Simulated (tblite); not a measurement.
Geometry relaxation of C5H12BF3Si (part 1 of 2)

System: C5H12BF3Si.
Method: GFN2-xTB geometry optimisation, gas phase (tblite 0.8.0).

It belongs to a series of runs on one base structure; here: BH inserted into a C-C bond.

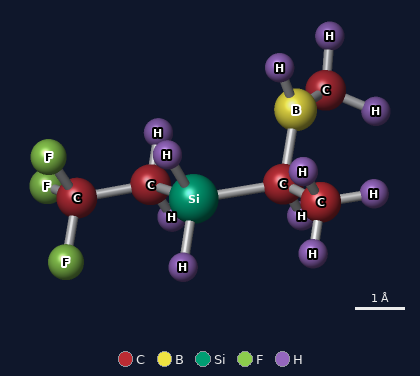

*The starting structure (ball-and-stick view, seen at a tilt).*

Input file:
```
{"job": {"kind": "relax", "xc": "GFN2-xTB", "basis": "xTB"}, "charge": 0, "multiplicity": 1}
C     -2.186200    -1.480900     0.974400
B     -1.556700    -0.025300     0.871000
C     -1.018000     0.530400    -0.514100
C     -1.741300     1.844200    -0.885600
Si     0.825300     0.801800    -0.411100
C      1.690400    -0.837800    -0.132700
C      3.214600    -0.676800    -0.080800
F      3.799100    -1.912400     0.141900
F      3.578300     0.162700     0.958700
F      3.681900    -0.169700    -1.268800
H     -2.486900    -1.691500     2.023500
H     -1.459000    -2.236800     0.640000
H     -3.100000    -1.525800     0.338600
H     -1.436000     0.624200     1.856200
H     -1.227400    -0.207600    -1.310600
H     -1.385300     2.208100    -1.849300
H     -1.550500     2.623300    -0.107300
H     -2.837300     1.660300    -0.954200
H      1.132100     1.732000     0.688600
H      1.301500     1.385400    -1.678900
H      1.330600    -1.260500     0.832200
H      1.420500    -1.527900    -0.951700
```

The first line tells a small driver script what to run in tblite; the rest is the geometry in Å.

Run on 1 CPU thread, shared host.

Run as:
```bash
OMP_NUM_THREADS=1 python <driver script> task.json out
```

Output:
```
step      E/eV     max force
  0    -924.49506    1.795
  1    -924.70249    1.052
  2    -924.80589    0.591
  3    -924.81866    0.356
  4    -924.82920    0.157
  5    -924.83177    0.145
  6    -924.83645    0.144
  7    -924.83844    0.162
  8    -924.84027    0.143
  9    -924.84159    0.108
 10    -924.84313    0.114
 11    -924.84480    0.156
 12    -924.84666    0.158
 13    -924.84821    0.104
 14    -924.84936    0.103
 15    -924.85052    0.101
 16    -924.85218    0.166
 17    -924.85441    0.182
 18    -924.85679    0.121
 19    -924.85882    0.117
 20    -924.86048    0.094
 21    -924.86208    0.133
 22    -924.86372    0.108
 23    -924.86508    0.101
 24    -924.86616    0.077
 25    -924.86721    0.099
 26    -924.86838    0.105
 27    -924.86961    0.069
 28    -924.87086    0.080
 29    -924.87225    0.092
 30    -924.87385    0.099
 31    -924.87543    0.093
 32    -924.87670    0.093
 33    -924.87776    0.084
 34    -924.87911    0.101
 35    -924.88117    0.132
 36    -924.88373    0.125
 37    -924.88573    0.107
 38    -924.88685    0.081
 39    -924.88759    0.065
 40    -924.88835    0.064
 41    -924.88925    0.090
 42    -924.89025    0.101
 43    -924.89135    0.081
 44    -924.89280    0.073
 45    -924.89351    0.081
 46    -924.89466    0.069
 47    -924.89548    0.077
 48    -924.89662    0.094
 49    -924.89815    0.123
 50    -924.89999    0.115
 51    -924.90154    0.132
 52    -924.90308    0.086
 53    -924.90441    0.062
 54    -924.90509    0.063
 55    -924.90599    0.073
 56    -924.90679    0.071
 57    -924.90765    0.080
 58    -924.90853    0.084
 59    -924.90952    0.070
 60    -924.91056    0.075
 61    -924.91151    0.069
 62    -924.91223    0.072
 63    -924.91269    0.073
 64    -924.91330    0.068
 65    -924.91408    0.075
 66    -924.91488    0.073
 67    -924.91547    0.051
 68    -924.91603    0.049
 69    -924.91662    0.066
 70    -924.91738    0.073
 71    -924.91825    0.078
 72    -924.91902    0.067
 73    -924.91964    0.054
 74    -924.92011    0.107
 75    -924.92071    0.074
 76    -924.92141    0.054
 77    -924.92233    0.045
 78    -924.92277    0.049
 79    -924.92327    0.044
 80    -924.92370    0.040
 81    -924.92414    0.039
 82    -924.92445    0.032
 83    -924.92468    0.032
 84    -924.92486    0.029
 85    -924.92502    0.025
 86    -924.92518    0.022
 87    -924.92529    0.022
 88    -924.92537    0.015
 89    -924.92544    0.018
 90    -924.92548    0.016
 91    -924.92552    0.010
 92    -924.92555    0.013
 93    -924.92558    0.013
 94    -924.92563    0.018
 95    -924.92567    0.021
 96    -924.92572    0.018
 97    -924.92576    0.014
 98    -924.92579    0.014
 99    -924.92583    0.013
100    -924.92588    0.015
101    -924.92592    0.015
102    -924.92596    0.014
103    -924.92599    0.013
104    -924.92603    0.015
105    -924.92608    0.015
106    -924.92611    0.012
107    -924.92614    0.010
```

Trajectory as extended XYZ (Å, eV, eV/Å), 10 of the 108 frames kept, from step=0 to step=107:
```
22
Properties=species:S:1:pos:R:3:forces:R:3 step=0 energy=-924.49506
C    -2.1862   -1.4809    0.9744   -0.2700   0.4440   0.3810
B    -1.5567   -0.0253    0.8710    0.1410  -0.1370   0.1040
C    -1.0180    0.5304   -0.5141   -1.2160  -0.3900   0.1430
C    -1.7413    1.8442   -0.8856   -0.1970   0.1130   0.4700
Si    0.8253    0.8018   -0.4111    0.5090   1.2320  -0.1910
C     1.6904   -0.8378   -0.1327    0.4970  -0.6750   0.3730
C     3.2146   -0.6768   -0.0808   -0.9960  -0.3240   0.1900
F     3.7991   -1.9124    0.1419   -0.0830   1.5760  -0.2910
F     3.5783    0.1627    0.9587   -0.0210  -1.0490  -1.4570
F     3.6819   -0.1697   -1.2688   -0.0350  -0.5520   1.5180
H    -2.4869   -1.6915    2.0235    0.1530  -0.1720  -0.7980
H    -1.4590   -2.2368    0.6400   -0.5350   0.1750   0.0720
H    -3.1000   -1.5258    0.3386    0.7310  -0.2330   0.3980
H    -1.4360    0.6242    1.8562   -0.1320  -0.0390  -0.3440
H    -1.2274   -0.2076   -1.3106    0.0450   0.2970   0.1170
H    -1.3853    2.2081   -1.8493   -0.0900   0.0690   0.1430
H    -1.5505    2.6233   -0.1073   -0.2300  -0.6350  -0.7060
H    -2.8373    1.6603   -0.9542    0.7690   0.2430   0.0660
H     1.1321    1.7320    0.6886    0.0760  -0.1000  -0.0610
H     1.3015    1.3854   -1.6789    0.0150  -0.0540   0.0540
H     1.3306   -1.2605    0.8322    0.4840   0.0730  -0.6630
H     1.4205   -1.5279   -0.9517    0.3840   0.1380   0.4820
22
Properties=species:S:1:pos:R:3:forces:R:3 step=12 energy=-924.84666
C    -2.1738   -1.4729    1.0010    0.0040   0.0230   0.0040
B    -1.5586   -0.0288    0.8882    0.0090   0.0360  -0.0280
C    -1.0494    0.5236   -0.4961    0.0010  -0.0100  -0.0150
C    -1.7438    1.8408   -0.8763    0.0160  -0.0070   0.0160
Si    0.8370    0.8386   -0.4215   -0.1030   0.1180  -0.0240
C     1.6780   -0.8497   -0.1273   -0.0170  -0.0440   0.0090
C     3.1576   -0.6884   -0.0772    0.0320   0.0010   0.0100
F     3.8057   -1.8528    0.1302    0.0440   0.0080  -0.0030
F     3.5610    0.1347    0.9057    0.0010   0.0110   0.0110
F     3.6659   -0.1839   -1.2146    0.0120   0.0060  -0.0210
H    -2.4895   -1.7605    2.0009    0.0440   0.0240   0.0100
H    -1.4902   -2.2393    0.6375    0.0110   0.0160  -0.0270
H    -3.0529   -1.5376    0.3578    0.0180  -0.0170  -0.0050
H    -1.4917    0.6862    1.8157   -0.0920  -0.0200   0.0200
H    -1.2383   -0.1851   -1.3102    0.0060  -0.0060   0.0130
H    -1.3831    2.2112   -1.8336    0.0220   0.0180   0.0240
H    -1.5630    2.6028   -0.1227   -0.0050  -0.0020  -0.0190
H    -2.8208    1.6952   -0.9586    0.0480  -0.0090   0.0230
H     1.1936    1.7405    0.6805    0.0210  -0.0390  -0.0260
H     1.3211    1.3966   -1.6934   -0.0180  -0.0500   0.0290
H     1.3664   -1.2930    0.8149   -0.0300  -0.0160   0.0550
H     1.4584   -1.5588   -0.9209   -0.0240  -0.0420  -0.0560
22
Properties=species:S:1:pos:R:3:forces:R:3 step=24 energy=-924.86616
C    -2.1288   -1.4781    0.9981   -0.0050  -0.0120   0.0110
B    -1.6151    0.0016    0.8875    0.0110  -0.0160   0.0240
C    -1.0483    0.5385   -0.4747   -0.0740   0.0160  -0.0130
C    -1.7215    1.8597   -0.8647   -0.0030   0.0570  -0.0100
Si    0.8393    0.8130   -0.4213   -0.0230  -0.0490   0.0120
C     1.6682   -0.8884   -0.1255   -0.0190  -0.0130   0.0030
C     3.1449   -0.6877   -0.0803   -0.0230   0.0210  -0.0040
F     3.8458   -1.8207    0.1263   -0.0310   0.0200  -0.0090
F     3.5156    0.1555    0.8996    0.0450  -0.0180   0.0090
F     3.6262   -0.1626   -1.2216    0.0280  -0.0200   0.0050
H    -2.4010   -1.7848    2.0042    0.0250  -0.0400   0.0130
H    -1.4328   -2.2115    0.5936    0.0090   0.0240  -0.0060
H    -3.0286   -1.5605    0.3856   -0.0100  -0.0370   0.0170
H    -1.7296    0.7407    1.7905    0.0040   0.0200  -0.0170
H    -1.2422   -0.1747   -1.2825    0.0340  -0.0310  -0.0310
H    -1.3436    2.2413   -1.8099    0.0420   0.0010  -0.0150
H    -1.5512    2.6114   -0.1010    0.0070   0.0580   0.0120
H    -2.7966    1.7210   -0.9655    0.0040   0.0000   0.0030
H     1.2769    1.7077    0.6531   -0.0450   0.0210   0.0210
H     1.3008    1.3302   -1.7153    0.0000  -0.0080  -0.0230
H     1.3591   -1.3288    0.8198    0.0150   0.0010   0.0270
H     1.4519   -1.6034   -0.9160    0.0100   0.0060  -0.0290
22
Properties=species:S:1:pos:R:3:forces:R:3 step=36 energy=-924.88373
C    -2.0710   -1.5006    1.0106    0.0110  -0.0080  -0.0100
B    -1.7025    0.0223    0.8770    0.0340  -0.0270  -0.0030
C    -1.1022    0.5619   -0.4655    0.1130  -0.0270  -0.0160
C    -1.6899    1.9143   -0.8741   -0.0160   0.0440  -0.0120
Si    0.7986    0.7759   -0.3968    0.0090  -0.0730  -0.0040
C     1.6659   -0.9113   -0.1104   -0.0780   0.0460  -0.0080
C     3.1433   -0.6921   -0.0798   -0.0860  -0.0010   0.0040
F     3.8456   -1.8260    0.1144    0.0110   0.0360   0.0070
F     3.5207    0.1494    0.8998    0.0120  -0.0450  -0.0200
F     3.6135   -0.1619   -1.2240   -0.0160  -0.0270   0.0420
H    -2.2270   -1.8505    2.0283    0.0360   0.0210  -0.0050
H    -1.3470   -2.1554    0.5285    0.0030  -0.0140   0.0080
H    -3.0115   -1.6627    0.4793    0.0050   0.0020   0.0270
H    -1.9305    0.7802    1.7422   -0.0110  -0.0230   0.0070
H    -1.2833   -0.1407   -1.2858   -0.0330  -0.0290  -0.0120
H    -1.2565    2.2798   -1.7996    0.0280   0.0000  -0.0940
H    -1.5145    2.6616   -0.1098    0.0340   0.0590   0.1050
H    -2.7629    1.8264   -1.0109   -0.1080   0.0100  -0.0450
H     1.2222    1.7036    0.6569   -0.0080  -0.0230  -0.0120
H     1.2512    1.2303   -1.7197    0.0020   0.0580   0.0150
H     1.3715   -1.3680    0.8331    0.0440   0.0040  -0.0220
H     1.4558   -1.6170   -0.9138    0.0130   0.0160   0.0490
22
Properties=species:S:1:pos:R:3:forces:R:3 step=48 energy=-924.89662
C    -1.9867   -1.5209    1.0135    0.0020   0.0100   0.0120
B    -1.7443    0.0222    0.8462    0.0640   0.0360  -0.0590
C    -1.1396    0.5806   -0.4874   -0.0270   0.0500  -0.0520
C    -1.6680    1.9635   -0.8964   -0.0070   0.0140   0.0210
Si    0.7646    0.7450   -0.3999    0.0050   0.0460   0.0230
C     1.6381   -0.9304   -0.0891    0.0120   0.0050  -0.0140
C     3.1137   -0.7026   -0.0712    0.0100   0.0000  -0.0080
F     3.8227   -1.8348    0.1123   -0.0040   0.0080  -0.0010
F     3.5043    0.1337    0.9060   -0.0310  -0.0070   0.0180
F     3.5726   -0.1674   -1.2160   -0.0040  -0.0100  -0.0240
H    -2.0154   -1.8516    2.0482    0.0200  -0.0340   0.0210
H    -1.2824   -2.1465    0.4697    0.0030   0.0030  -0.0160
H    -2.9717   -1.7381    0.5966   -0.0140  -0.0310   0.0120
H    -2.0728    0.7572    1.6984    0.0140   0.0320  -0.0230
H    -1.3428   -0.1147   -1.3097    0.0140   0.0190  -0.0150
H    -1.1963    2.3226   -1.8106   -0.0320  -0.0530   0.0300
H    -1.4727    2.6940   -0.1156   -0.0050  -0.0210   0.0060
H    -2.7444    1.9321   -1.0614    0.0410  -0.0360   0.0060
H     1.1718    1.6611    0.6701    0.0110   0.0000   0.0150
H     1.2320    1.2464   -1.7040    0.0030  -0.0380   0.0550
H     1.3719   -1.3858    0.8630   -0.0580   0.0340  -0.0230
H     1.4349   -1.6463   -0.8830   -0.0190  -0.0270   0.0160
```

The GFN2-xTB geometry optimisation behind this (22 atoms in its input) took 1.8 s of wall time on one thread of Arm Neoverse N1, with a peak memory of 0.18 GiB. The machine was shared with other jobs, which can slow a run.
